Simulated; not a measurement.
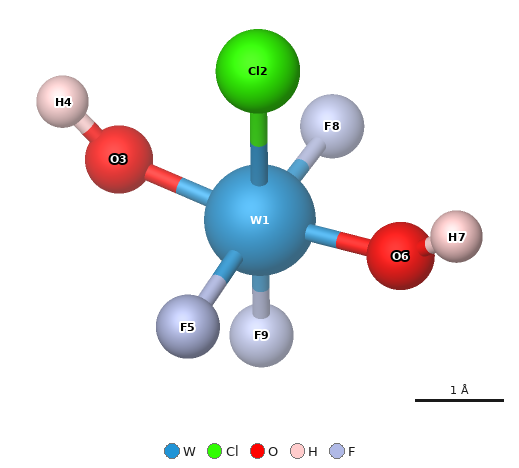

The structure as given in the input (ball-and-stick view, seen at a tilt; atoms are numbered from 1 in the order of the input). Sticks mark near contacts. Bond lengths as drawn: Cl–W 2.37 Å, F–W 1.84 to 1.85 Å, H–O 0.95 Å and O–W 1.82 Å.

## Molecular dynamics, with input and output: WH2ClO2F3 (part 1 of 3)

The run: molecular dynamics of WH2ClO2F3. Method and program: RHF/def2-SVP.

One setting was made poor on purpose. It belongs to a series of runs on one base structure; here: dynamics from the start. Figures and captions count atoms from 1; the log counts them from 0 in places.

## Input
```yaml
crystal:
  periodic: [false, false, false]
  atoms:
    - { symbol: W, position_ang: [-0.02166, -0.106795, -0.095056] }
    - { symbol: Cl, position_ang: [0.178027, -0.212424, 2.268608] }
    - { symbol: O, position_ang: [1.790692, -0.264969, -0.059631] }
    - { symbol: H, position_ang: [2.558611, -0.356051, 0.486774] }
    - { symbol: F, position_ang: [0.127384, 1.732552, -0.129415] }
    - { symbol: O, position_ang: [-1.801458, 0.031673, 0.25716] }
    - { symbol: H, position_ang: [-2.46709, 0.059059, 0.930019] }
    - { symbol: F, position_ang: [-0.188134, -1.937114, -0.267315] }
    - { symbol: F, position_ang: [-0.17637, -0.02413, -1.927144] }
basis:
  gaussian: { orbitals: def2-SVP }
hamiltonian:
  xc: hf
md:
  timestep: 0.5
  n_steps: 166
  ensemble: nvt_nose_hoover
  temperature: 300.0
  initial_velocities: maxwell_boltzmann
  seed: 741737
  nose_hoover: { tau: 3.0, chain_length: 1 }
```

Hardware: 4 threads of Arm Neoverse V1, 24 GiB of memory available, shared host.

Command:
```bash
dft run input.yaml --threads 4 --pin off --max-ram 5120MiB --backend cpu --events-out ev --progress --plain --runs-dir out
```

## What the program printed
```
Engine: dft, aarch64-unknown-linux-gnu
Functional definition: HF
  exchange = exact_x
  correlation = 0
1330 factors; integrals over basis functions are off by at most 2.8e-4 eV
mean field evaluation 1: about -26513.7440 eV, gradient 7.6e1 eV
mean field evaluation 2: about -26513.9963 eV, gradient 7.7e1 eV
mean field evaluation 4: about -26524.4807 eV, gradient 5.5e0 eV
mean field evaluation 8: about -26524.5927 eV, gradient 4.7e-1 eV
mean field evaluation 16: about -26497.6246 eV, gradient 7.6e1 eV
mean field -26524.59451608 eV, -974.7608694499 hartree, gradient 2.9e-5 eV, S^2 0.000000; 0 other end points of the search recorded, 0 dependent functions left out
the calculation of the forces begins
reference -26524.59451608 eV, -974.7608694499 hartree; 38, 38 occupied and 92, 92 virtual orbitals, 1330 factors
md step     0: t =     0.00 fs  T =   300.0 K  F+E_penalty+E_count = -26524.59451608 eV  E_kin = 0.271446 eV  conserved = -26524.32307008 eV  (46 SCF iters)
these checks for a lower state are left out or cut short: starts, cluster_reference, orbital_swaps, neighbouring_geometries, increment
1330 factors; integrals over basis functions are off by at most 2.8e-4 eV
mean field -26524.58548204 eV, -974.7605374553 hartree, gradient 2.4e-5 eV, S^2 0.000000; 0 other end points of the search recorded, 0 dependent functions left out
the calculation of the forces begins
reference -26524.58548204 eV, -974.7605374553 hartree; 38, 38 occupied and 92, 92 virtual orbitals, 1330 factors
md step     1: t =     0.50 fs  T =   290.6 K  F+E_penalty+E_count = -26524.58548204 eV  E_kin = 0.262906 eV  conserved = -26524.32263342 eV  (42 SCF iters)
[... from here on the SCF iterations and repeated set-up lines of each step are left out, up to the last step ...]
md step     2: t =     1.00 fs  T =   268.2 K  F+E_penalty+E_count = -26524.56394964 eV  E_kin = 0.242667 eV  conserved = -26524.32190499 eV  (42 SCF iters)
md step     3: t =     1.50 fs  T =   245.5 K  F+E_penalty+E_count = -26524.54086226 eV  E_kin = 0.222100 eV  conserved = -26524.32126325 eV  (41 SCF iters)
md step     4: t =     2.00 fs  T =   233.8 K  F+E_penalty+E_count = -26524.52611468 eV  E_kin = 0.211571 eV  conserved = -26524.32093616 eV  (42 SCF iters)
md step     5: t =     2.50 fs  T =   239.4 K  F+E_penalty+E_count = -26524.52487432 eV  E_kin = 0.216655 eV  conserved = -26524.32101424 eV  (42 SCF iters)
md step     6: t =     3.00 fs  T =   261.5 K  F+E_penalty+E_count = -26524.53604346 eV  E_kin = 0.236604 eV  conserved = -26524.32148246 eV  (42 SCF iters)
md step     7: t =     3.50 fs  T =   291.9 K  F+E_penalty+E_count = -26524.55230432 eV  E_kin = 0.264093 eV  conserved = -26524.32220666 eV  (42 SCF iters)
md step     8: t =     4.00 fs  T =   317.0 K  F+E_penalty+E_count = -26524.56207772 eV  E_kin = 0.286788 eV  conserved = -26524.32288140 eV  (42 SCF iters)
md step     9: t =     4.50 fs  T =   323.2 K  F+E_penalty+E_count = -26524.55439365 eV  E_kin = 0.292463 eV  conserved = -26524.32304469 eV  (42 SCF iters)
md step    10: t =     5.00 fs  T =   306.5 K  F+E_penalty+E_count = -26524.52629303 eV  E_kin = 0.277302 eV  conserved = -26524.32234020 eV  (42 SCF iters)
md step    11: t =     5.50 fs  T =   278.1 K  F+E_penalty+E_count = -26524.48819080 eV  E_kin = 0.251610 eV  conserved = -26524.32102224 eV  (42 SCF iters)
md step    12: t =     6.00 fs  T =   259.9 K  F+E_penalty+E_count = -26524.45967951 eV  E_kin = 0.235148 eV  conserved = -26524.32009483 eV  (42 SCF iters)
md step    13: t =     6.50 fs  T =   267.9 K  F+E_penalty+E_count = -26524.45469852 eV  E_kin = 0.242384 eV  conserved = -26524.32042744 eV  (42 SCF iters)
md step    14: t =     7.00 fs  T =   298.4 K  F+E_penalty+E_count = -26524.46876245 eV  E_kin = 0.270037 eV  conserved = -26524.32170185 eV  (42 SCF iters)
md step    15: t =     7.50 fs  T =   330.8 K  F+E_penalty+E_count = -26524.48249982 eV  E_kin = 0.299295 eV  conserved = -26524.32276183 eV  (42 SCF iters)
md step    16: t =     8.00 fs  T =   343.4 K  F+E_penalty+E_count = -26524.47785280 eV  E_kin = 0.310732 eV  conserved = -26524.32286216 eV  (42 SCF iters)
md step    17: t =     8.50 fs  T =   329.2 K  F+E_penalty+E_count = -26524.45032217 eV  E_kin = 0.297837 eV  conserved = -26524.32213363 eV  (42 SCF iters)
md step    18: t =     9.00 fs  T =   297.1 K  F+E_penalty+E_count = -26524.40880041 eV  E_kin = 0.268851 eV  conserved = -26524.32111849 eV  (42 SCF iters)
md step    19: t =     9.50 fs  T =   264.4 K  F+E_penalty+E_count = -26524.36791547 eV  E_kin = 0.239239 eV  conserved = -26524.32028023 eV  (42 SCF iters)
md step    20: t =    10.00 fs  T =   246.7 K  F+E_penalty+E_count = -26524.34051599 eV  E_kin = 0.223177 eV  conserved = -26524.31986828 eV  (42 SCF iters)
md step    21: t =    10.50 fs  T =   252.7 K  F+E_penalty+E_count = -26524.33331790 eV  E_kin = 0.228669 eV  conserved = -26524.31997528 eV  (78 SCF iters)
md step    22: t =    11.00 fs  T =   282.4 K  F+E_penalty+E_count = -26524.34506056 eV  E_kin = 0.255505 eV  conserved = -26524.32059586 eV  (42 SCF iters)
md step    23: t =    11.50 fs  T =   325.2 K  F+E_penalty+E_count = -26524.36616030 eV  E_kin = 0.294249 eV  conserved = -26524.32159845 eV  (43 SCF iters)
md step    24: t =    12.00 fs  T =   361.7 K  F+E_penalty+E_count = -26524.38049960 eV  E_kin = 0.327253 eV  conserved = -26524.32261102 eV  (42 SCF iters)
md step    25: t =    12.50 fs  T =   370.8 K  F+E_penalty+E_count = -26524.37160792 eV  E_kin = 0.335467 eV  conserved = -26524.32294982 eV  (42 SCF iters)
md step    26: t =    13.00 fs  T =   344.8 K  F+E_penalty+E_count = -26524.33404412 eV  E_kin = 0.311995 eV  conserved = -26524.32195071 eV  (42 SCF iters)
md step    27: t =    13.50 fs  T =   301.6 K  F+E_penalty+E_count = -26524.28340749 eV  E_kin = 0.272907 eV  conserved = -26524.31988872 eV  (42 SCF iters)
md step    28: t =    14.00 fs  T =   276.5 K  F+E_penalty+E_count = -26524.25092351 eV  E_kin = 0.250139 eV  conserved = -26524.31843056 eV  (43 SCF iters)
md step    29: t =    14.50 fs  T =   294.1 K  F+E_penalty+E_count = -26524.25850196 eV  E_kin = 0.266100 eV  conserved = -26524.31907225 eV  (43 SCF iters)
md step    30: t =    15.00 fs  T =   345.8 K  F+E_penalty+E_count = -26524.29719621 eV  E_kin = 0.312901 eV  conserved = -26524.32115485 eV  (42 SCF iters)
md step    31: t =    15.50 fs  T =   396.1 K  F+E_penalty+E_count = -26524.33533877 eV  E_kin = 0.358426 eV  conserved = -26524.32271256 eV  (43 SCF iters)
md step    32: t =    16.00 fs  T =   412.6 K  F+E_penalty+E_count = -26524.34670124 eV  E_kin = 0.373285 eV  conserved = -26524.32276335 eV  (43 SCF iters)
md step    33: t =    16.50 fs  T =   388.5 K  F+E_penalty+E_count = -26524.32760746 eV  E_kin = 0.351562 eV  conserved = -26524.32174215 eV  (43 SCF iters)
md step    34: t =    17.00 fs  T =   341.8 K  F+E_penalty+E_count = -26524.29259497 eV  E_kin = 0.309237 eV  conserved = -26524.32048683 eV  (43 SCF iters)
md step    35: t =    17.50 fs  T =   297.3 K  F+E_penalty+E_count = -26524.26121269 eV  E_kin = 0.269012 eV  conserved = -26524.31955085 eV  (43 SCF iters)
md step    36: t =    18.00 fs  T =   273.7 K  F+E_penalty+E_count = -26524.24820714 eV  E_kin = 0.247648 eV  conserved = -26524.31916011 eV  (44 SCF iters)
md step    37: t =    18.50 fs  T =   277.8 K  F+E_penalty+E_count = -26524.25950374 eV  E_kin = 0.251353 eV  conserved = -26524.31936773 eV  (43 SCF iters)
md step    38: t =    19.00 fs  T =   304.8 K  F+E_penalty+E_count = -26524.29153368 eV  E_kin = 0.275754 eV  conserved = -26524.32013789 eV  (43 SCF iters)
md step    39: t =    19.50 fs  T =   339.6 K  F+E_penalty+E_count = -26524.33214645 eV  E_kin = 0.307267 eV  conserved = -26524.32130814 eV  (42 SCF iters)
md step    40: t =    20.00 fs  T =   361.2 K  F+E_penalty+E_count = -26524.36373085 eV  E_kin = 0.326817 eV  conserved = -26524.32246712 eV  (42 SCF iters)
md step    41: t =    20.50 fs  T =   352.1 K  F+E_penalty+E_count = -26524.37042429 eV  E_kin = 0.318574 eV  conserved = -26524.32292870 eV  (42 SCF iters)
md step    42: t =    21.00 fs  T =   311.3 K  F+E_penalty+E_count = -26524.34880684 eV  E_kin = 0.281658 eV  conserved = -26524.32212182 eV  (42 SCF iters)
md step    43: t =    21.50 fs  T =   259.7 K  F+E_penalty+E_count = -26524.31472718 eV  E_kin = 0.234949 eV  conserved = -26524.32040304 eV  (42 SCF iters)
md step    44: t =    22.00 fs  T =   227.8 K  F+E_penalty+E_count = -26524.29541120 eV  E_kin = 0.206086 eV  conserved = -26524.31923574 eV  (42 SCF iters)
md step    45: t =    22.50 fs  T =   232.6 K  F+E_penalty+E_count = -26524.30783554 eV  E_kin = 0.210501 eV  conserved = -26524.31977359 eV  (43 SCF iters)
md step    46: t =    23.00 fs  T =   264.5 K  F+E_penalty+E_count = -26524.34369481 eV  E_kin = 0.239296 eV  conserved = -26524.32145760 eV  (42 SCF iters)
md step    47: t =    23.50 fs  T =   295.8 K  F+E_penalty+E_count = -26524.37783146 eV  E_kin = 0.267685 eV  conserved = -26524.32278141 eV  (42 SCF iters)
md step    48: t =    24.00 fs  T =   303.9 K  F+E_penalty+E_count = -26524.38971142 eV  E_kin = 0.275005 eV  conserved = -26524.32294663 eV  (44 SCF iters)
md step    49: t =    24.50 fs  T =   284.7 K  F+E_penalty+E_count = -26524.37588217 eV  E_kin = 0.257576 eV  conserved = -26524.32220739 eV  (44 SCF iters)
md step    50: t =    25.00 fs  T =   250.5 K  F+E_penalty+E_count = -26524.34709600 eV  E_kin = 0.226616 eV  conserved = -26524.32119116 eV  (44 SCF iters)
md step    51: t =    25.50 fs  T =   219.2 K  F+E_penalty+E_count = -26524.31884339 eV  E_kin = 0.198296 eV  conserved = -26524.32037561 eV  (43 SCF iters)
md step    52: t =    26.00 fs  T =   205.1 K  F+E_penalty+E_count = -26524.30372551 eV  E_kin = 0.185567 eV  conserved = -26524.31999730 eV  (44 SCF iters)
md step    53: t =    26.50 fs  T =   215.1 K  F+E_penalty+E_count = -26524.30769850 eV  E_kin = 0.194671 eV  conserved = -26524.32013562 eV  (43 SCF iters)
md step    54: t =    27.00 fs  T =   247.7 K  F+E_penalty+E_count = -26524.32878198 eV  E_kin = 0.224127 eV  conserved = -26524.32077382 eV  (44 SCF iters)
md step    55: t =    27.50 fs  T =   292.0 K  F+E_penalty+E_count = -26524.35707010 eV  E_kin = 0.264213 eV  conserved = -26524.32176863 eV  (43 SCF iters)
md step    56: t =    28.00 fs  T =   329.4 K  F+E_penalty+E_count = -26524.37672064 eV  E_kin = 0.298066 eV  conserved = -26524.32274094 eV  (43 SCF iters)
md step    57: t =    28.50 fs  T =   340.5 K  F+E_penalty+E_count = -26524.37207568 eV  E_kin = 0.308048 eV  conserved = -26524.32302576 eV  (43 SCF iters)
md step    58: t =    29.00 fs  T =   318.5 K  F+E_penalty+E_count = -26524.33848290 eV  E_kin = 0.288148 eV  conserved = -26524.32201357 eV  (70 SCF iters)
md step    59: t =    29.50 fs  T =   280.4 K  F+E_penalty+E_count = -26524.29138315 eV  E_kin = 0.253710 eV  conserved = -26524.32002528 eV  (43 SCF iters)
md step    60: t =    30.00 fs  T =   259.3 K  F+E_penalty+E_count = -26524.26054337 eV  E_kin = 0.234600 eV  conserved = -26524.31867931 eV  (43 SCF iters)
md step    61: t =    30.50 fs  T =   278.0 K  F+E_penalty+E_count = -26524.26616260 eV  E_kin = 0.251499 eV  conserved = -26524.31936101 eV  (43 SCF iters)
md step    62: t =    31.00 fs  T =   327.7 K  F+E_penalty+E_count = -26524.29880121 eV  E_kin = 0.296520 eV  conserved = -26524.32137801 eV  (43 SCF iters)
md step    63: t =    31.50 fs  T =   374.6 K  F+E_penalty+E_count = -26524.32762496 eV  E_kin = 0.338967 eV  conserved = -26524.32282319 eV  (43 SCF iters)
md step    64: t =    32.00 fs  T =   387.7 K  F+E_penalty+E_count = -26524.32750806 eV  E_kin = 0.350812 eV  conserved = -26524.32276073 eV  (44 SCF iters)
md step    65: t =    32.50 fs  T =   360.8 K  F+E_penalty+E_count = -26524.29551375 eV  E_kin = 0.326479 eV  conserved = -26524.32163612 eV  (43 SCF iters)
md step    66: t =    33.00 fs  T =   311.3 K  F+E_penalty+E_count = -26524.24673538 eV  E_kin = 0.281631 eV  conserved = -26524.32029119 eV  (44 SCF iters)
md step    67: t =    33.50 fs  T =   264.1 K  F+E_penalty+E_count = -26524.20141576 eV  E_kin = 0.238918 eV  conserved = -26524.31928932 eV  (43 SCF iters)
md step    68: t =    34.00 fs  T =   238.6 K  F+E_penalty+E_count = -26524.17516795 eV  E_kin = 0.215879 eV  conserved = -26524.31886698 eV  (43 SCF iters)
md step    69: t =    34.50 fs  T =   243.4 K  F+E_penalty+E_count = -26524.17471699 eV  E_kin = 0.220234 eV  conserved = -26524.31908887 eV  (44 SCF iters)
md step    70: t =    35.00 fs  T =   275.4 K  F+E_penalty+E_count = -26524.19673708 eV  E_kin = 0.249156 eV  conserved = -26524.31993519 eV  (43 SCF iters)
md step    71: t =    35.50 fs  T =   319.5 K  F+E_penalty+E_count = -26524.22800523 eV  E_kin = 0.289130 eV  conserved = -26524.32124954 eV  (44 SCF iters)
md step    72: t =    36.00 fs  T =   351.4 K  F+E_penalty+E_count = -26524.24788581 eV  E_kin = 0.317978 eV  conserved = -26524.32256024 eV  (43 SCF iters)
md step    73: t =    36.50 fs  T =   347.1 K  F+E_penalty+E_count = -26524.23638064 eV  E_kin = 0.314052 eV  conserved = -26524.32296623 eV  (44 SCF iters)
md step    74: t =    37.00 fs  T =   301.6 K  F+E_penalty+E_count = -26524.18873166 eV  E_kin = 0.272906 eV  conserved = -26524.32160712 eV  (43 SCF iters)
md step    75: t =    37.50 fs  T =   241.3 K  F+E_penalty+E_count = -26524.12729262 eV  E_kin = 0.218362 eV  conserved = -26524.31896375 eV  (43 SCF iters)
md step    76: t =    38.00 fs  T =   210.4 K  F+E_penalty+E_count = -26524.09205388 eV  E_kin = 0.190329 eV  conserved = -26524.31735166 eV  (43 SCF iters)
md step    77: t =    38.50 fs  T =   235.2 K  F+E_penalty+E_count = -26524.10701255 eV  E_kin = 0.212797 eV  conserved = -26524.31852588 eV  (43 SCF iters)
md step    78: t =    39.00 fs  T =   300.5 K  F+E_penalty+E_count = -26524.15563981 eV  E_kin = 0.271864 eV  conserved = -26524.32120996 eV  (43 SCF iters)
md step    79: t =    39.50 fs  T =   361.9 K  F+E_penalty+E_count = -26524.19663324 eV  E_kin = 0.327430 eV  conserved = -26524.32281483 eV  (43 SCF iters)
md step    80: t =    40.00 fs  T =   382.8 K  F+E_penalty+E_count = -26524.20052527 eV  E_kin = 0.346399 eV  conserved = -26524.32242422 eV  (43 SCF iters)
md step    81: t =    40.50 fs  T =   358.8 K  F+E_penalty+E_count = -26524.16730491 eV  E_kin = 0.324624 eV  conserved = -26524.32085984 eV  (43 SCF iters)
md step    82: t =    41.00 fs  T =   312.1 K  F+E_penalty+E_count = -26524.11765221 eV  E_kin = 0.282402 eV  conserved = -26524.31920219 eV  (43 SCF iters)
md step    83: t =    41.50 fs  T =   272.5 K  F+E_penalty+E_count = -26524.07629937 eV  E_kin = 0.246543 eV  conserved = -26524.31805542 eV  (43 SCF iters)
md step    84: t =    42.00 fs  T =   261.9 K  F+E_penalty+E_count = -26524.06121251 eV  E_kin = 0.236928 eV  conserved = -26524.31762064 eV  (44 SCF iters)
md step    85: t =    42.50 fs  T =   289.3 K  F+E_penalty+E_count = -26524.07957077 eV  E_kin = 0.261733 eV  conserved = -26524.31793505 eV  (43 SCF iters)
md step    86: t =    43.00 fs  T =   349.3 K  F+E_penalty+E_count = -26524.12673723 eV  E_kin = 0.316012 eV  conserved = -26524.31898055 eV  (43 SCF iters)
md step    87: t =    43.50 fs  T =   420.4 K  F+E_penalty+E_count = -26524.18622279 eV  E_kin = 0.380354 eV  conserved = -26524.32060402 eV  (43 SCF iters)
md step    88: t =    44.00 fs  T =   468.3 K  F+E_penalty+E_count = -26524.23257593 eV  E_kin = 0.423739 eV  conserved = -26524.32226815 eV  (44 SCF iters)
md step    89: t =    44.50 fs  T =   462.5 K  F+E_penalty+E_count = -26524.24183158 eV  E_kin = 0.418494 eV  conserved = -26524.32288387 eV  (43 SCF iters)
md step    90: t =    45.00 fs  T =   402.3 K  F+E_penalty+E_count = -26524.20994025 eV  E_kin = 0.363973 eV  conserved = -26524.32144985 eV  (43 SCF iters)
md step    91: t =    45.50 fs  T =   326.4 K  F+E_penalty+E_count = -26524.16491449 eV  E_kin = 0.295331 eV  conserved = -26524.31868112 eV  (70 SCF iters)
md step    92: t =    46.00 fs  T =   285.7 K  F+E_penalty+E_count = -26524.15040462 eV  E_kin = 0.258462 eV  conserved = -26524.31724496 eV  (44 SCF iters)
md step    93: t =    46.50 fs  T =   298.9 K  F+E_penalty+E_count = -26524.18627199 eV  E_kin = 0.270490 eV  conserved = -26524.31868922 eV  (44 SCF iters)
md step    94: t =    47.00 fs  T =   339.3 K  F+E_penalty+E_count = -26524.25011145 eV  E_kin = 0.306986 eV  conserved = -26524.32138709 eV  (44 SCF iters)
```

Time and hardware: the run behind this (9 atoms in its input) needed 4.3 min of wall time on 4 threads of Arm Neoverse V1. The machine was shared, and the program was a development build.
